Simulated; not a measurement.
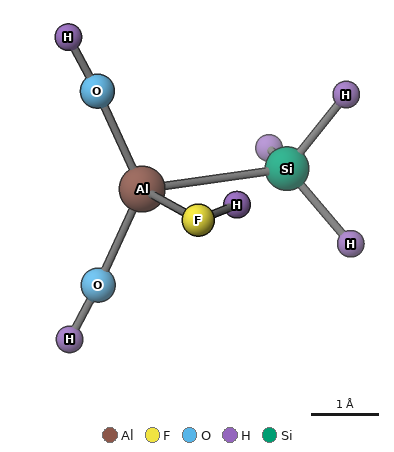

This is the input geometry for a constrained relaxation of AlSiH₆O₂F. Style: ball-and-stick. Shown at a tilt.

The reaction that was planned forms Al1–Si6, F2–H5 and breaks Al1–F2, H5–Si6 (atoms numbered from 1 in input order).

All numbers below come from an electronic-structure code, RKS PBE0-D4/def2-SVP.

Input
```yaml
crystal:
  periodic: [false, false, false]
  atoms:
    - {symbol: Al, position_ang: [-0.606100, 0.466900, -0.420800]}
    - {symbol: F, position_ang: [0.280000, 2.036000, 0.382300]}
    - {symbol: O, position_ang: [-0.236400, 0.641700, -2.016300]}
    - {symbol: O, position_ang: [-2.042900, 0.438000, 0.384100]}
    - {symbol: H, position_ang: [0.627800, 1.055900, 0.562400]}
    - {symbol: Si, position_ang: [0.960900, -1.114800, 0.631000]}
    - {symbol: H, position_ang: [-0.072300, 0.789500, -2.935100]}
    - {symbol: H, position_ang: [-2.888800, 0.471400, 0.804700]}
    - {symbol: H, position_ang: [0.525600, -2.476500, 0.274600]}
    - {symbol: H, position_ang: [2.384000, -1.117900, 0.228000]}
    - {symbol: H, position_ang: [1.068000, -1.190300, 2.105200]}
basis:
  gaussian: {orbitals: def2-SVP}
hamiltonian: {xc: pbe0, dispersion: d4}
relax: {f_tol: 0.04, max_steps: 150, escape_saddle: false, constraints: [{distance: [0, 5]}, {distance: [1, 4]}, {distance: [0, 1]}, {distance: [4, 5]}]}
```

Launched with:
```bash
dft run in.yaml --threads 8 --pin off --events-out ev --progress --plain --max-ram 19148MiB
```

Q: What does the optimiser find from here?

A: After 7 geometry steps the energy has fallen by 55.2 kJ/mol. Largest force component left free by the constraints: 1.6 eV/Å at the start, 0.0086 eV/Å at the end. The largest moves after the best rigid fit, 0.77 Å, are those of H7 and H8. Largest moves by element: H 0.77 Å, F 0.21 Å, Si 0.14 Å, Al 0.11 Å, O 0.04 Å. Some distances before and after: Al1–O3 1.647 → 1.699 Å, Si6–H9 1.473 → 1.502 Å, Si6–H10 1.479 → 1.497 Å, O3–H7 0.945 → 0.956 Å. Bond angles that change, for instance: Al1–O3–H7 175.9° → 130.1°, Al1–F2–H5 58.6° → 75.2°, Al1–Si6–H9 107.6° → 95.4°. The run took 4.9 s on 8 threads of Intel Xeon 6975P-C, with other jobs on the host.

Final geometry:

```xyz
11

Al   -0.5150    0.4557   -0.3522
F     0.4410    1.9598    0.4940
O    -0.2079    0.6078   -2.0163
O    -2.0320    0.4172    0.4116
H     0.9574    1.0976    0.8164
Si    1.0736   -1.0941    0.7146
H    -0.8143    0.7194   -2.7473
H    -2.9113    0.4893    0.0429
H     0.4226   -2.3446    0.1960
H     2.4909   -1.1041    0.2320
H     1.0949   -1.2041    2.2083
```

After the run, drawn alike:

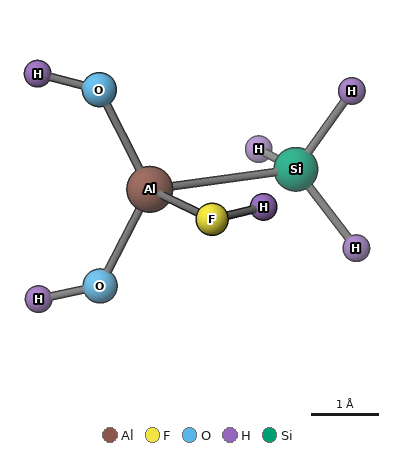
